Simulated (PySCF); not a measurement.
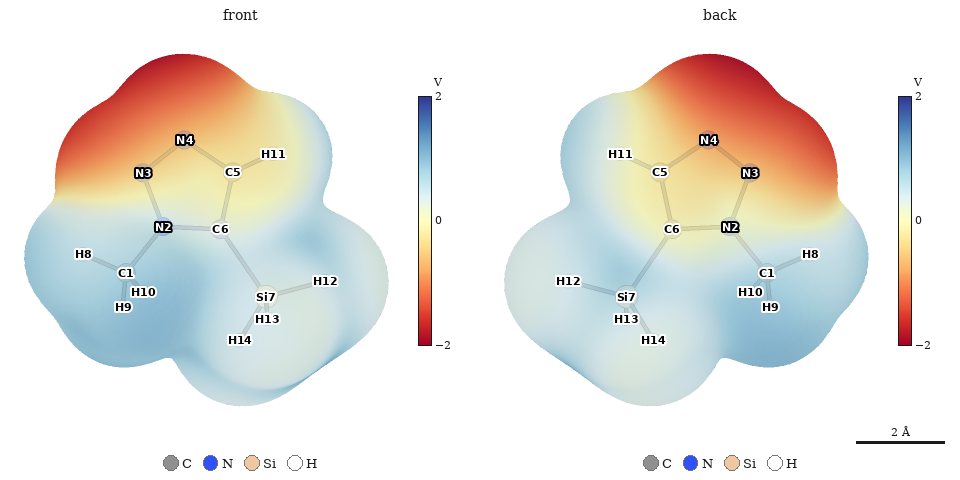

Figure. C3H7N3Si. The electrostatic potential painted on the density surface at 0.001 e/bohr³, seen from the front and from behind; red is negative and blue positive.

Geometry: GFN2-xTB.

Computed with CAM-B3LYP/def2-SVPD, SCF density, gas phase in PySCF.

```xyz
14

C    -1.0289   -1.4985    0.4312
N    -0.9298   -0.0876    0.2153
N    -1.9888    0.6989    0.3353
N    -1.6367    1.9068    0.0906
C    -0.3275    1.9267   -0.1959
C     0.1697    0.6341   -0.1243
Si    1.8754   -0.0729   -0.4011
H    -2.0587   -1.7167    0.7090
H    -0.7704   -2.0451   -0.4775
H    -0.3589   -1.8101    1.2339
H     0.1842    2.8359   -0.4349
H     2.7624    1.0245   -0.7703
H     2.3162   -0.7237    0.8372
H     1.7910   -1.0729   -1.4705
```

Question: Describe the electrostatic potential map.

Answer: The most negative region (about −1.8 V) lies over N4, the most positive (about +1.1 V) over Si7, H9 and H10. N4 is a likely acceptor of a hydrogen bond.

Question: What dipole moment does the calculation give?

Answer: Its dipole moment is 4.46 D.

The TDDFT CAM-B3LYP/def2-SVPD run behind this (14 atoms in its input) needed 43 s (wall time) on one thread of Arm Neoverse V1, with a peak memory of 0.91 GiB. The host was shared with other jobs.
